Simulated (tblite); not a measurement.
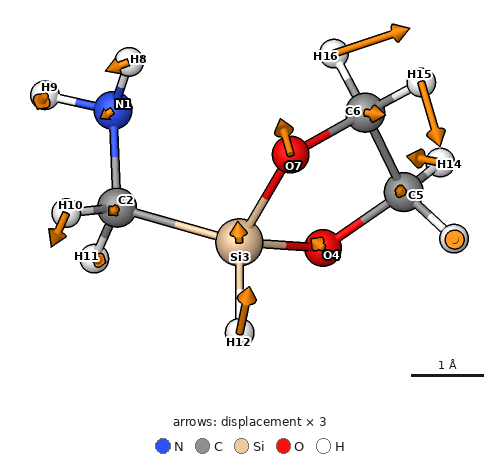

A relaxation of C$_{3}$H$_{9}$NO$_{2}$Si. The starting structure is drawn; orange arrows show the displacements, 3 times their true length. The two geometries are superimposed by the best rigid fit.

A ball-and-stick model, seen face on.

Method: GFN2-xTB geometry optimisation, gas phase (tblite). 

Which element moves most?

Answer. Hydrogen: up to 0.41 Å, against 0.22 Å for oxygen.

What happened in the run?

Answer. The atom that moves furthest after the best rigid fit is an H atom (0.41 Å). By element the largest moves are H 0.41 Å, O 0.22 Å, Si 0.11 Å, C 0.11 Å, N 0.08 Å. Some distances before and after: O–Si 1.701 → 1.643 Å, C–O 1.441 → 1.400 Å, O–Si 1.677 → 1.638 Å, C–Si 1.871 → 1.897 Å. Bond angles that change, for instance: Si–O–C 106.7° → 111.7°, N–C–H 109.1° → 113.5°, N–C–Si 113.3° → 110.3°. Among other motions, torsion angles change about C–O by about 20°. Over 76 geometry steps the energy falls by 4.47 kcal/mol.

The GFN2-xTB geometry optimisation behind this (16 atoms in its input) took 0.28 s of wall time on one thread of AMD EPYC 9B45, with a peak memory of 0.18 GiB. The host was shared, so the time is rough.
